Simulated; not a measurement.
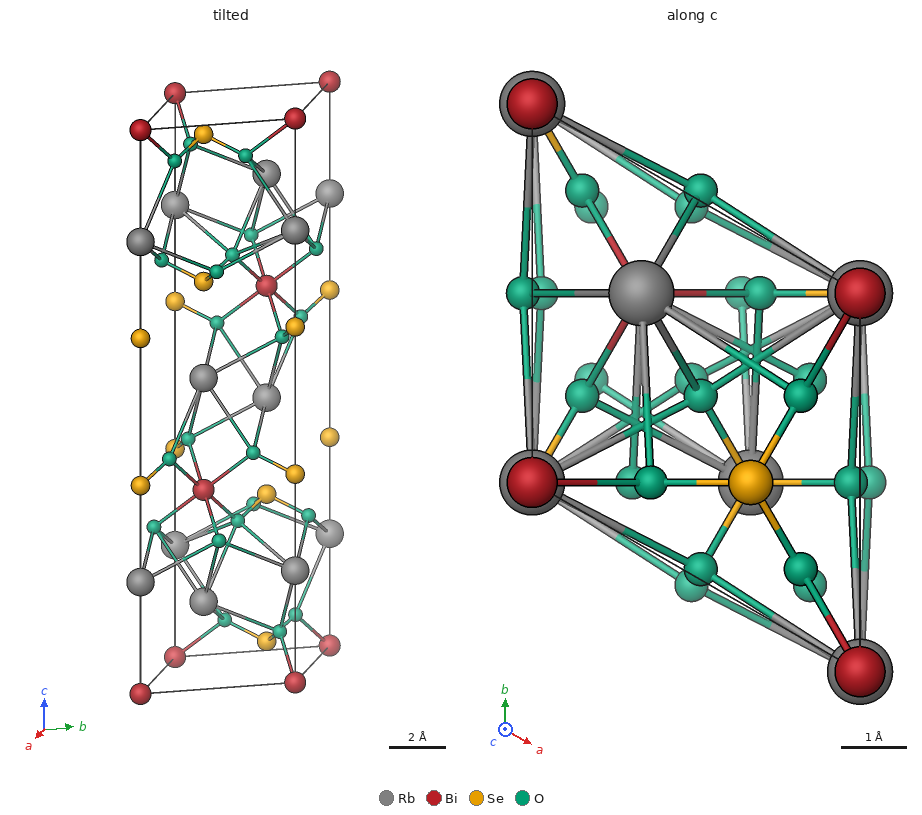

Structure drawing (ball-and-stick), viewed slightly off an axis and along the c axis. Lines trace the edges of the conventional unit cell. Cell: a = 5.83 Å, b = 5.83 Å, c = 20.83 Å, α = 90.00°, β = 90.00°, γ = 120.00°.

This is a generated cell, made by putting these elements into a known structure type (the compound may or may not exist in this form), not relaxed. The program was used for an electronic-structure calculation on it.

Caption:

The material is Rb2BiSe2O6. The structure has R-3m (No. 166) symmetry and a rhombohedral (trigonal R) lattice. Cell content 6 Rb, 3 Bi, 6 Se, 18 O; Z = 3. Counting atoms within bonding range gives coordination numbers of Rb 9, Bi 6, Se 3 and O 5.

Setup: DFT, PAW plane waves, r2SCAN, spin-orbit; a 500 eV plane-wave basis, k-points about 0.26 Å⁻¹ apart, Fermi-Dirac smearing of 0.1 eV, no moments seeded, so the run stays non-magnetic, spinor wavefunctions.

What is the electronic character?

A metal: bands cross the Fermi level.

What are the atomic charges by Bader's partition?

Rb +0.87 e; Bi +1.64 e; Se +1.89 e; O -1.19 e.

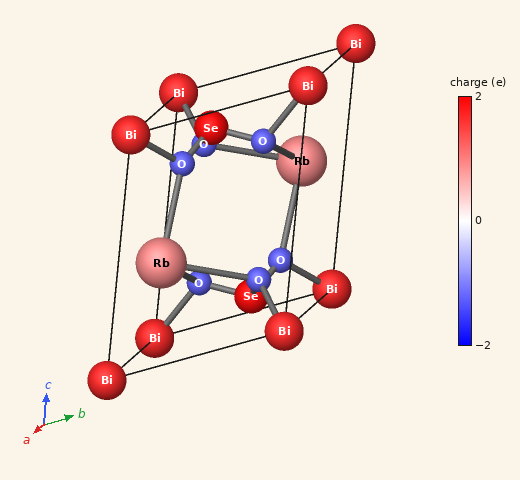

The atoms coloured by those charges. The run's cell of 11 atoms is drawn, so axes and origin can differ from the first picture.

Are forces and stress small enough to call this relaxed?

No. The largest force is 1.15 eV/Å, on O. The pressure is 7.3 GPa, so the cell would expand.

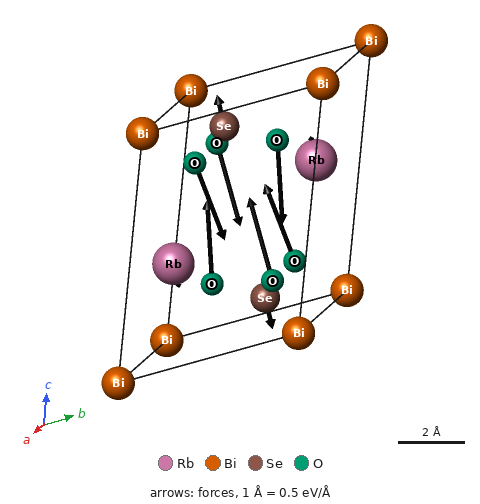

The forces as arrows. The run's cell of 11 atoms is drawn, so axes and origin can differ from the first picture.

The run behind this (11 atoms in its input) needed 2.6 min on 4 threads (processor not recorded). The program was a development build.
